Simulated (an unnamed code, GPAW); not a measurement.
# 1T-BiTeBr under honeycomb SbBi, AA': converging a work function

How do cutoff, mesh, smearing and the dipole layer change the work function of 1T-BiTeBr under honeycomb SbBi, AA'?

Calculated with GPAW 26.7.0 and the unnamed code; unnamed-code plane waves; layer without images along its normal, relaxation of atoms and in-plane cell, with D3(BJ) dispersion; PAW set soft_1, in the first sound run; inputs show where later runs differ.

### Step 1. The structure

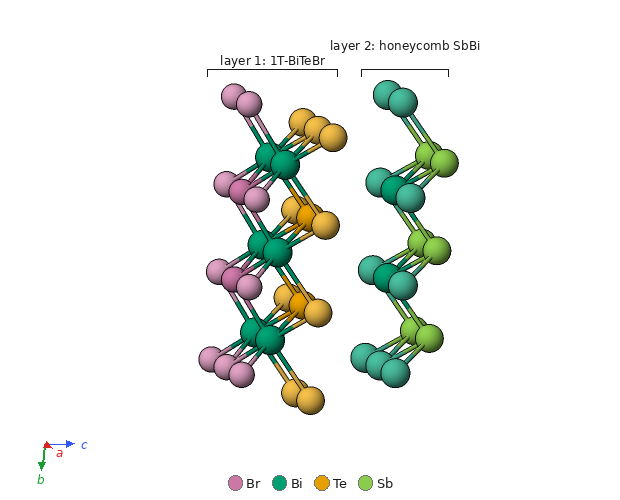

The starting structure, seen from the side, with the c axis across the page (bromine pink, bismuth teal, tellurium orange, antimony green). 1×2×1 cells are drawn. Some periodic images of atoms are drawn too.

The cell holds 5 atoms: 1 Br, 2 Bi, 1 Te and 1 Sb. Cell: a = 4.268 Å, b = 4.268 Å, c = 23.951 Å, α = 90.0°, β = 90.0°, γ = 120.0°. Regions: layer 1: 1T-BiTeBr, 3 atoms (1 Br, 1 Bi and 1 Te); layer 2: honeycomb SbBi, 2 atoms (1 Bi and 1 Sb). Vacuum lies along c.

### Step 2. Relaxation

Forces are removed first; all later runs use this geometry.

The input, input.yaml:

```yaml
crystal:
  lattice:
    - [4.26825, 0.0, 0.0]
    - [-2.134125, 3.6964129297, 0.0]
    - [0.0, 0.0, 23.9508230998]
  atoms:
    - { symbol: Br, position: [0.6666666667, 0.3333333333, 0.3340177482] }
    - { symbol: Bi, position: [0.0, 0.0, 0.3951482462] }
    - { symbol: Te, position: [0.3333333333, 0.6666666667, 0.4639015141] }
    - { symbol: Bi, position: [0.6666666667, 0.3333333333, 0.5954210025] }
    - { symbol: Sb, position: [0.0, 0.0, 0.6659822518] }
  periodic: [true, true, false]
kpoints:
  mp_grid: { grid: [9, 9, 1] }
hamiltonian:
  xc: pbe
  dispersion: d3bj
  pseudopotentials: { kind: paw, paw: { folder: soft_1 } }
scf:
  occupations: { method: fermi_dirac, width: 0.05 }
relax:
  f_tol: 0.01
  max_steps: 90
  cell: {}
```

Run with:

```console
$ dft run input.yaml --threads 4 --pin off --max-ram 8192MiB --backend cpu --events-out ev --progress --plain --runs-dir out
```

Numbers of over 12 decimals in the logs are rounded to 6 here.

The program printed:

```text
Warning: crystal.periodic: the lattice vector that does not repeat stood 0.000° off the slab's normal, 23.951 Å along it as the deck builds it. The run solves the slab on a vector along the normal, 39.702 Å long, with every atom where it was (on the deck's vector they left 16.00 Å outside them, and the widest stretch free of ions among them is 3.15 Å). A fractional position that the run reports is one of the run's ce [...]
crystal.periodic: the lattice vector that does not repeat stood 0.000° off the slab's normal, 23.951 Å along it as the deck builds it. The run solves the slab on a vector along the normal, 39.702 Å long, with every atom where it was (on the deck's vector they left 16.00 Å outside them, and the widest stretch free of ions among them is 3.15 Å). A fractional position that the run reports is one of the run's cell, which [...]
Engine: dft, x86_64-unknown-linux-gnu
Pseudopotentials: kind: paw
Pseudopotential: Br, paw, valence charge 7, recommended cutoff 420 eV (normal), soft_1/Br.paw
Pseudopotential: Bi, paw, valence charge 15, recommended cutoff 420 eV (normal), soft_1/Bi.paw
Pseudopotential: Te, paw, valence charge 16, recommended cutoff 420 eV (normal), soft_1/Te.paw
Pseudopotential: Sb, paw, valence charge 15, recommended cutoff 420 eV (normal), soft_1/Sb.paw
Functional definition: PBE
  parameter kappa = 0.804
  parameter beta = 0.066725
  exchange = pbe_x(kappa = kappa, mu = beta*pi^2/3)
  correlation = pbe_c(beta = beta)
Crystal: 5 atoms, lattice volume = 626.381 Å³
Basis set: ecut = 420 eV, 12163 PW (Γ), exchange–correlation on 60×60×540 points (8 copies of the dense FFT grid, shifted against one another)
Bands: 41, of which v1, the nominal top of the filled ones, is band 34 counted from 1 (33 counted from 0)
Symmetry: 6 space group operations
Space group: P3m1 (ITA 156), of the structure as read, at distance tolerance 8.6e-5 Å
k-points: 12 of 81 (time reversal used)
Non-local potential: Br, projectors of the file, l = 0: 2, l = 1: 2, l = 2: 2
Non-local potential: Bi, projectors of the file, l = 0: 2, l = 1: 2, l = 2: 2, l = 3: 1
Non-local potential: Te, projectors of the file, l = 0: 2, l = 1: 2, l = 2: 2, l = 3: 1
Non-local potential: Sb, projectors of the file, l = 0: 2, l = 1: 2, l = 2: 2, l = 3: 1
PAW form: soft (Blöchl's): semilocal exchange-correlation on the pseudo side does not see the compensation charge
PAW one-centre angular grid: Br, 110 points (default); XC on 64 Gauss nodes
PAW one-centre angular grid: Bi, 590 points (default); XC on 64 Gauss nodes
PAW one-centre angular grid: Te, 590 points (default); XC on 64 Gauss nodes
PAW one-centre angular grid: Sb, 590 points (default); XC on 64 Gauss nodes
Initial density: superposition of atomic densities (neutral atoms: chi_scale 0, normalization atom)
Initial wavefunctions: pseudopotential atomic-orbital guess
Functional: x = pbe(κ = 0.804, μ = 0.219515), c = pbe(β = 0.066725)
SCF iter   1: F=—  HF=-41049.064612 eV  |F-HF|=—  |Δ(HF+E_count)|=         —  Δρ=1.02e-2  dr2=2.17e0  ethr=3.10e-3  ⟨swp⟩=18.9  Hψ=3384  notcnv=0
preconditioner: auto → Resta (q_TF=auto, 1.884 Å⁻¹)  ε∞=1.9  [insulator: Δε(μ)=0.752 eV  Ē_g=7.987 eV  σ=0.050 eV  W_gap=1.00  n_scr=88 (ndim 8)  ℏωp=7.6 eV  f_vac=0.703  D(μ)=0.00/eV (n_scr^D=0)  ε∞_Penn≈1.9  vacuum switching on, ρ_ref=4.6e-3 e/Å³]
SCF iter   2: F=—  HF=-41049.706825 eV  |F-HF|=—  |Δ(HF+E_count)|=   6.42e-1  Δρ=9.37e-3  dr2=2.96e1  ethr=3.10e-3  ⟨swp⟩=4.1  Hψ=903  notcnv=0  defer=21  recentre
preconditioner: auto → LDOS  [metal: Δε(μ)=0.062 eV  Ē_g=7.748 eV  σ=0.050 eV  W_gap=0.30  n_scr=88 (ndim 8)  ℏωp=7.4 eV  f_vac=0.705  D(μ)=2.00/eV (n_scr^D=8)  β→1.0]
SCF iter   3: F=—  HF=-41048.915916 eV  |F-HF|=—  |Δ(HF+E_count)|=   7.91e-1  Δρ=7.69e-3  dr2=1.24e0  ethr=3.10e-3  ⟨swp⟩=4.0  Hψ=841  notcnv=0  defer=8
SCF iter   4: F=—  HF=-41048.816827 eV  |F-HF|=—  |Δ(HF+E_count)|=   9.91e-2  Δρ=5.05e-3  dr2=3.91e-1  ethr=1.82e-3  ⟨swp⟩=2.4  Hψ=711  notcnv=0  defer=11
SCF iter   5: F=—  HF=-41048.763512 eV  |F-HF|=—  |Δ(HF+E_count)|=   5.33e-2  Δρ=1.46e-3  dr2=7.57e-2  ethr=5.75e-4  ⟨swp⟩=3.7  Hψ=866  notcnv=0  defer=12
SCF iter   6: F=—  HF=-41048.756547 eV  |F-HF|=—  |Δ(HF+E_count)|=   6.97e-3  Δρ=6.92e-4  dr2=2.28e-2  ethr=1.11e-4  ⟨swp⟩=2.8  Hψ=789  notcnv=0  defer=11
SCF iter   7: F=—  HF=-41048.755309 eV  |F-HF|=—  |Δ(HF+E_count)|=   1.24e-3  Δρ=3.06e-4  dr2=2.62e-3  ethr=3.36e-5  ⟨swp⟩=3.1  Hψ=913  notcnv=0  defer=11
SCF iter   8: F=—  HF=-41048.754980 eV  |F-HF|=—  |Δ(HF+E_count)|=   3.30e-4  Δρ=1.41e-4  dr2=4.66e-4  ethr=3.85e-6  ⟨swp⟩=2.7  Hψ=735  notcnv=0  defer=11
SCF iter   9: F=—  HF=-41048.754935 eV  |F-HF|=—  |Δ(HF+E_count)|=   4.41e-5  Δρ=4.68e-5  dr2=9.71e-5  ethr=6.85e-7  ⟨swp⟩=3.2  Hψ=950  notcnv=0  defer=11
SCF iter  10: F=—  HF=-41048.754707 eV  |F-HF|=—  |Δ(HF+E_count)|=   2.29e-4  Δρ=1.90e-5  dr2=2.43e-5  ethr=1.43e-7  ⟨swp⟩=1.9  Hψ=592  notcnv=0  defer=11
SCF iter  11: F=—  HF=-41048.754707 eV  |F-HF|=—  |Δ(HF+E_count)|=   5.48e-8  Δρ=4.99e-6  dr2=7.03e-7  ethr=3.57e-8  ⟨swp⟩=2.0  Hψ=584  notcnv=0  defer=11
SCF iter  12: F=-41048.754707 eV  HF=-41048.754707 eV  |F-HF|=1.16e-9  |Δ(HF+E_count)|=   1.58e-7  Δρ=1.37e-6  dr2=1.70e-8  ethr=1.47e-10  ⟨swp⟩=5.5  Hψ=2676  notcnv=0
SCF 1 converged in 12 iterations: F = -41048.754707 eV  dr2 = 1.70e-8
  greatest PAW one-centre occupation: 0.998 electrons in one spin orbital (limit 2), on the Te atom at site 2 (counted from 0), in its partial waves of l = 2
relax step   1: F+E_penalty+E_count = -41048.75470691 eV  Δ(F+E_penalty+E_count) = +0.000e0 eV  max|allowed force component| = 1.698e0 eV/Å  Δτ_max = 0.0000 Å  P = +3.405 N/m  Ω = 626.381 Å³  fix = [c, alpha, beta]  reactions: c +0.000 N/m  (12 SCF iters, dr2 threshold 1.00e-7 eV, accepted)
Crystal: 5 atoms, lattice volume = 631.757 Å³
Basis set: ecut = 420 eV, 12319 PW (Γ), exchange–correlation on 60×60×540 points (8 copies of the dense FFT grid, shifted against one another)
Initial density: handed on by an earlier stage of this run
Initial wavefunctions: those handed on with the density
iter 1 solved again at ethr=2.70e-4 eV; its pass at ethr=3.10e-3 eV (dr2=1.84e-1 eV) is discarded
SCF iter   1: F=—  HF=-41049.147632 eV  |F-HF|=—  |Δ(HF+E_count)|=         —  Δρ=2.10e-3  dr2=2.03e-1  ethr=2.70e-4  ⟨swp⟩=2.1  Hψ=3424  notcnv=0
preconditioner: auto → Resta (q_TF=auto, 1.882 Å⁻¹)  ε∞=2.0  [insulator: Δε(μ)=0.350 eV  Ē_g=7.709 eV  σ=0.050 eV  W_gap=0.91  n_scr=88 (ndim 8)  ℏωp=7.5 eV  f_vac=0.704  D(μ)=0.08/eV (n_scr^D=0)  ε∞_Penn≈2.0  vacuum switching on, ρ_ref=4.3e-3 e/Å³]
[...]
SCF iter   4: F=—  HF=-41049.166135 eV  |F-HF|=—  |Δ(HF+E_count)|=   1.93e-3  Δρ=9.08e-4  dr2=4.81e-3  ethr=5.59e-5  ⟨swp⟩=1.9  Hψ=571  notcnv=0  defer=10
SCF iter   5: F=—  HF=-41049.166223 eV  |F-HF|=—  |Δ(HF+E_count)|=   8.83e-5  Δρ=3.11e-4  dr2=6.30e-4  ethr=7.07e-6  ⟨swp⟩=2.7  Hψ=706  notcnv=0  defer=10
SCF iter   6: F=—  HF=-41049.166309 eV  |F-HF|=—  |Δ(HF+E_count)|=   8.60e-5  Δρ=6.90e-5  dr2=9.17e-5  ethr=9.27e-7  ⟨swp⟩=3.0  Hψ=799  notcnv=0  defer=10
SCF iter   7: F=—  HF=-41049.166059 eV  |F-HF|=—  |Δ(HF+E_count)|=   2.49e-4  Δρ=3.81e-5  dr2=7.18e-6  ethr=1.35e-7  ⟨swp⟩=2.8  Hψ=827  notcnv=0  defer=10
SCF iter   8: F=—  HF=-41049.166063 eV  |F-HF|=—  |Δ(HF+E_count)|=   3.77e-6  Δρ=1.08e-5  dr2=6.88e-7  ethr=1.06e-8  ⟨swp⟩=3.3  Hψ=1031  notcnv=0  defer=10
SCF iter   9: F=-41049.166064 eV  HF=-41049.166064 eV  |F-HF|=6.49e-8  |Δ(HF+E_count)|=   6.30e-7  Δρ=3.09e-6  dr2=5.38e-8  ethr=7.35e-10  ⟨swp⟩=6.3  Hψ=2000  notcnv=0
SCF 3 converged in 9 iterations: F = -41049.166064 eV  dr2 = 5.38e-8
relax step   3: F+E_penalty+E_count = -41049.16606395 eV  Δ(F+E_penalty+E_count) = -4.280e-2 eV  max|allowed force component| = 4.698e-2 eV/Å  Δτ_max = 0.1087 Å  P = +0.031 N/m  Ω = 628.753 Å³  energy of the carried Pulay correction = -5.813e-5 eV  fix = [c, alpha, beta]  reactions: c +0.000 N/m  (9 SCF iters, dr2 threshold 5.00e-7 eV, accepted)
[...]
relax step   4: F+E_penalty+E_count = -41049.16858455 eV  Δ(F+E_penalty+E_count) = -2.521e-3 eV  max|allowed force component| = 6.380e-2 eV/Å  Δτ_max = 0.0597 Å  P = +0.126 N/m  Ω = 629.992 Å³  energy of the carried Pulay correction = -8.841e-5 eV  fix = [c, alpha, beta]  reactions: c +0.000 N/m  (9 SCF iters, dr2 threshold 1.38e-7 eV, accepted)
[...]
relax step   5: F+E_penalty+E_count = -41049.16913637 eV  Δ(F+E_penalty+E_count) = -5.518e-4 eV  max|allowed force component| = 1.676e-2 eV/Å  Δτ_max = 0.0125 Å  P = +0.063 N/m  Ω = 631.051 Å³  energy of the carried Pulay correction = -1.143e-4 eV  fix = [c, alpha, beta]  reactions: c +0.000 N/m  (7 SCF iters, dr2 threshold 2.54e-7 eV, accepted)
[...]
relax step   6: F+E_penalty+E_count = -41049.16925286 eV  Δ(F+E_penalty+E_count) = -1.165e-4 eV  max|allowed force component| = 2.299e-2 eV/Å  Δτ_max = 0.0145 Å  P = +0.024 N/m  Ω = 632.924 Å³  energy of the carried Pulay correction = -1.598e-4 eV  fix = [c, alpha, beta]  reactions: c +0.000 N/m  (8 SCF iters, dr2 threshold 1.76e-8 eV, accepted)
[...]
relax step   7: F+E_penalty+E_count = -41049.16929155 eV  Δ(F+E_penalty+E_count) = -3.869e-5 eV  max|allowed force component| = 1.804e-3 eV/Å  Δτ_max = 0.0019 Å  P = -0.014 N/m  Ω = 633.246 Å³  energy of the carried Pulay correction = -1.677e-4 eV  fix = [c, alpha, beta]  reactions: c -0.000 N/m  (6 SCF iters, dr2 threshold 3.30e-8 eV, accepted)
Initial wavefunctions: pseudopotential atomic-orbital guess (no wavefunctions were taken with the density)
iter 1 solved again at ethr=2.29e-6 eV; its pass at ethr=3.10e-3 eV (dr2=1.55e-3 eV) is discarded
SCF iter   1: F=—  HF=-41049.168843 eV  |F-HF|=—  |Δ(HF+E_count)|=         —  Δρ=2.83e-5  dr2=2.26e-7  ethr=2.29e-6  ⟨swp⟩=4.9  Hψ=5196  notcnv=0
eigensolver tolerance schedule: the retry pair's looser diagonalisation over-reported the residual by 6871.88 of it (diagonalisation noise at an unbounded share of the residual, at the tolerance the schedule requests for it); recorded, not acted on — ethr = c·dr2/N_el stays at c = 1.0e-1
SCF iter   2: F=—  HF=-41049.169143 eV  |F-HF|=—  |Δ(HF+E_count)|=   3.00e-4  Δρ=1.43e-5  dr2=4.29e-7  ethr=3.33e-10  ⟨swp⟩=5.7  Hψ=1796  notcnv=0
SCF iter   3: F=—  HF=-41049.169284 eV  |F-HF|=—  |Δ(HF+E_count)|=   1.40e-4  Δρ=9.75e-6  dr2=1.99e-6  ethr=3.33e-10  ⟨swp⟩=2.7  Hψ=687  notcnv=0  recentre
SCF iter   4: F=—  HF=-41049.169351 eV  |F-HF|=—  |Δ(HF+E_count)|=   6.72e-5  Δρ=6.56e-6  dr2=7.75e-8  ethr=3.33e-10  ⟨swp⟩=2.1  Hψ=563  notcnv=0
SCF iter   5: F=—  HF=-41049.169449 eV  |F-HF|=—  |Δ(HF+E_count)|=   9.78e-5  Δρ=8.03e-7  dr2=3.95e-9  ethr=1.14e-10  ⟨swp⟩=3.2  Hψ=734  notcnv=0
SCF iter   6: F=—  HF=-41049.169451 eV  |F-HF|=—  |Δ(HF+E_count)|=   1.78e-6  Δρ=5.64e-7  dr2=1.35e-9  ethr=5.81e-12  ⟨swp⟩=3.2  Hψ=900  notcnv=0
SCF iter   7: F=—  HF=-41049.169452 eV  |F-HF|=—  |Δ(HF+E_count)|=   1.51e-6  Δρ=2.94e-7  dr2=2.06e-10  ethr=1.98e-12  ⟨swp⟩=3.3  Hψ=977  notcnv=0
SCF iter   8: F=—  HF=-41049.169453 eV  |F-HF|=—  |Δ(HF+E_count)|=   1.14e-6  Δρ=5.27e-8  dr2=2.53e-11  ethr=1.00e-12  ⟨swp⟩=2.6  Hψ=658  notcnv=0
SCF iter   9: F=-41049.169453 eV  HF=-41049.169453 eV  |F-HF|=1.27e-8  |Δ(HF+E_count)|=   1.67e-8  Δρ=2.41e-8  dr2=5.07e-12  ethr=1.00e-12  ⟨swp⟩=9.6  Hψ=2948  notcnv=0
SCF 8 converged in 9 iterations: F = -41049.169453 eV  dr2 = 5.07e-12
relax step   8: F+E_penalty+E_count = -41049.16945327 eV  Δ(F+E_penalty+E_count) = -1.617e-4 eV  max|allowed force component| = 1.812e-3 eV/Å  Δτ_max = 0.0000 Å  P = -0.014 N/m  Ω = 633.246 Å³  fix = [c, alpha, beta]  reactions: c -0.000 N/m  stress off target by 1.41e-2 N/m on what of the cell is left free  SCF on the basis re-selected at this cell (its energy is not comparable with the rows above)  (9 SCF iters)
basis re-selected at this cell: Δ(F+E_penalty+E_count) = -1.617e-4 eV, ΔP = -0.000 N/m vs the last step (what re-selecting the basis moved, of the pressure what is left beyond the Pulay correction that the steps carried, after the strain that the cell walked since its last selection, with what the two solves' SCF thresholds leave and, on support functions, any second-order correction that the steps lacked; it is no m [...]
SCF converged after 9 iterations
Free energy (F): -41049.169453 eV
Harris-Foulkes:  -41049.169453 eV  (|F-HF|=1.27e-8)
Internal energy: -41049.168711 eV  (E = F + TS)
E sigma→0 (E₀):  -41049.169082 eV
Entropy (-TS):   -0.000742 eV (-0.148 meV/atom)
Fermi energy:    -4.787610 eV
--- Per-component energies (eV) ---
  E_band       = -1614.919867
  E_kinetic    = 970.946472
  E_local      = -184693.950385  (includes V_loc(G=0)·N_el)
  E_nonlocal   = 1323.541515
  E_hartree    = 91345.217722
  E_xc         = -720.750929
  E_vxc        = -562.402845  (∫ρ·V_xc dr)
  E_paw        = -32852.586970  (= ΣΔE_a)
  E_vpaw       = -1343.491115  (= ΣTr[D̂ρ^β])
  E_aug_tail   = 0.000641  (compensation charges beyond the density's cutoff)
  E_ewald      = 83580.002505
  E_disp       = -1.589282  (pairwise vdW)
  E_smearing   = -0.000742  (= −TS)
  E_closure    = 0.000000  (closes the sum)
  Σ components = -41049.169453   (vs F -41049.169453, Δ=0.00e0)
--- Forces (eV/Å), atoms counted from 1 ---
  atom   1  Br     0.00000000     0.00000000     0.00181176
  atom   2  Bi    -0.00000000    -0.00000000     0.00049931
  atom   3  Te    -0.00000000    -0.00000000    -0.00136045
  atom   4  Bi    -0.00000000    -0.00000000    -0.00080218
  atom   5  Sb     0.00000000     0.00000000    -0.00014838
  max |Σ_I F_I| component: 7.74e-8 eV/Å
--- 2D stress c σ (N/m, compression-positive) ---
       -0.014074      -0.000000      -0.000000
       -0.000000      -0.014074      -0.000000
       -0.000000      -0.000000      -0.000000
  P = ½ c Tr σ = -0.0141 N/m
--- Relaxed structure (7 steps of the walk, 7 accepted, 1 SCFs on fresh bases) ---
  F+E_penalty+E_count = -41049.16945327 eV   max|allowed force component| = 1.812e-3 eV/Å   (the final SCF, on the basis selected at the relaxed cell)
  cell:  # Å, volume = 633.2459 Å³
    - [4.291574, 1.7263379138140412e-18, 0]
    - [-2.145787, 3.716612, 0]
    - [0, 0, 39.701646]
  atoms:
    - { symbol: Br, position: [0.666667, 0.333333, 0.197348] }
    - { symbol: Bi, position: [-4.8109664399723375e-17, 4.4408920985975614e-17, 0.243219] }
    - { symbol: Te, position: [0.333333, 0.666667, 0.287831] }
    - { symbol: Bi, position: [0.666667, 0.333333, 0.355441] }
    - { symbol: Sb, position: [-4.8109664399723375e-17, 4.4408920985975614e-17, 0.396870] }
```

Wall time 31 s (4 threads of Intel Xeon 6975P-C (Granite Rapids), shared host); peak memory 1.2 GiB; 1.9 min of CPU time.

Step by step:

```csv
step,energy less that of the first step (eV),largest force component (eV/Å),volume (Å³)
1,0.0000,1.6978,626.38
2,-0.3686,0.4335,631.76
3,-0.4114,0.0470,628.75
4,-0.4139,0.0638,629.99
5,-0.4144,0.0168,631.05
6,-0.4145,0.0230,632.92
7,-0.4146,0.0018,633.25
8*,-0.4147,0.0018,633.25
```

Relaxation steps marked * repeat the geometry before them on a plane-wave basis chosen anew for their cell, so energy and pressure can jump there.

Forces are held to the 6 operations that the run works with; a distortion that breaks them can't arise in this run.

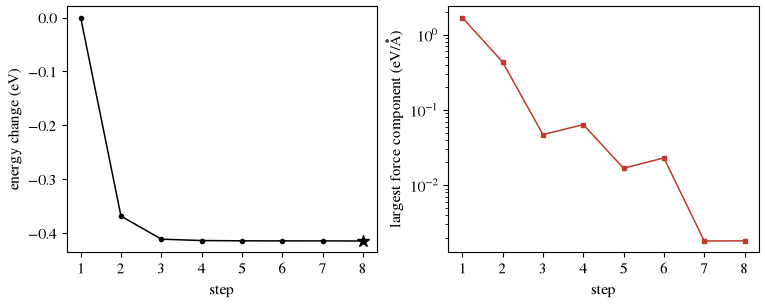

Energy and largest force along the relaxation. Stars mark steps on a basis chosen anew.

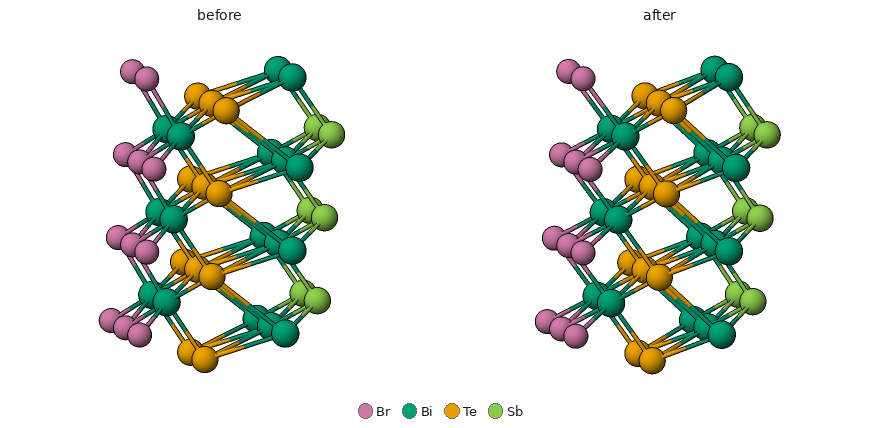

The structure before and after the relaxation, drawn at the same scale.

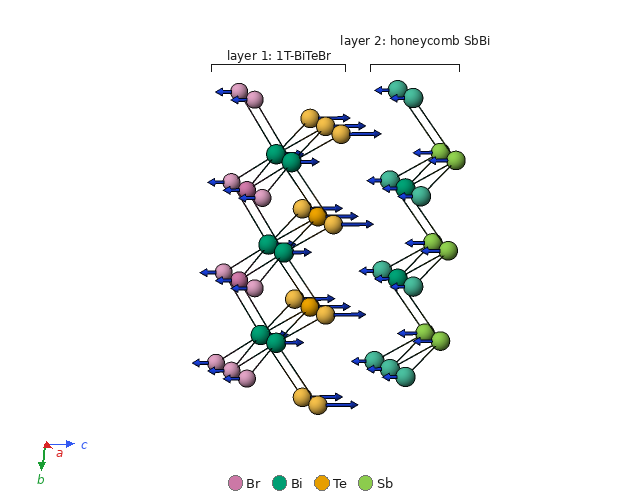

Displacements in the relaxation, exaggerated, measured against the changing cell; the longest in the cell stands for 0.32 Å. 1×2×1 cells are drawn. Some periodic images of atoms are drawn too.

```csv
cell as run,before,after,change
a (Å),4.268,4.292,+0.5 %
b (Å),4.268,4.292,+0.5 %
```

The atoms that moved most (Å, along periodic axes as changes of fractional coordinates times the final cell, across vacuum about the mean position):

```csv
atom,dx,dy,dz,length
Te3,0.000,0.000,0.317,0.317
Sb5,0.000,0.000,-0.194,0.194
Bi2,0.000,0.000,0.192,0.192
Br1,0.000,0.000,-0.165,0.165
Bi4,0.000,0.000,-0.149,0.149
```

Final coordinates:

```cif
data_structure
_symmetry_space_group_name_H-M 'P 1'
_symmetry_Int_Tables_number 1
_cell_length_a 4.2916
_cell_length_b 4.2916
_cell_length_c 39.7016
_cell_angle_alpha 90.000
_cell_angle_beta 90.000
_cell_angle_gamma 120.000
_cell_volume 633.25
loop_
_atom_site_label
_atom_site_type_symbol
_atom_site_fract_x
_atom_site_fract_y
_atom_site_fract_z
_atom_site_occupancy
Br1 Br 0.66667 0.33333 0.19735 1
Bi2 Bi 0.00000 0.00000 0.24322 1
Te3 Te 0.33333 0.66667 0.28783 1
Bi4 Bi 0.66667 0.33333 0.35544 1
Sb5 Sb 0.00000 0.00000 0.39687 1
```

Numbers from this step:

```
free energy         : -41049.1695 eV
smearing term TS    : 7.42e-4 eV
gap by band count   : 0.3683 eV
symmetry operations : 6
```

The relaxation lowered the energy of the cell by 0.415 eV.

(Part 1 of 3 ends here.)

[Logs are printed without paths, hosts, clocks, repeated set-up lines and the standing remarks that a program may print on its own settings, such as how far it seeks lower states.]

[Hosts, paths, dates, database ids (printed as entryN), source tags and the programs' standing remarks are cut or masked in the printed files.]
